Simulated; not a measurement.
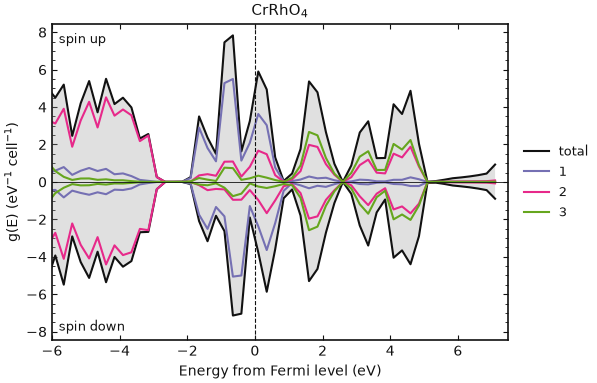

Density of states. Energies are counted from the Fermi level. The partial curves are projected on Löwdin-orthogonalised atomic shells. Spin-down states are drawn negative.

Calculation on CrRhO$_{4}$, space group I4_1/amd (No. 141), 12 atoms in the cell, a structure borrowed from another compound; a = 5.45 Å, b = 5.45 Å, c = 5.45 Å, α = 106.26°, β = 106.26°, γ = 116.10°.

Computed with an electronic-structure code: DFT with PBE, PAW plane waves, Ueff = 2.97 eV on Cr d, spin-polarised, 4×4×4 k mesh, Fermi-Dirac smearing of 0.1 eV.

Q: The numbered curves are projections. Which is which? The candidates: Cr 3d, O 2p, Rh 4d.

A: 1 is Rh 4d; 2 is O 2p; 3 is Cr 3d.

Q: Metal or insulator, and how many states lie at the Fermi level?

A: It is a metal. The density of states at the Fermi level is about 7.4 per eV and cell (mean within 0.25 eV), or 0.62 per atom.

This magnetic state lies 19 meV an atom above the lowest one found. The structure was built from a prototype or by substitution, so it need not be a known phase. The atoms aren't at rest in this cell (largest force 8.6 eV/Å), so the relaxed material can differ. The cell is at 61 GPa in this functional.

Time and hardware: the run behind this (12 atoms in its input) took 61 s on 2 threads (processor not recorded). The program was a development build.
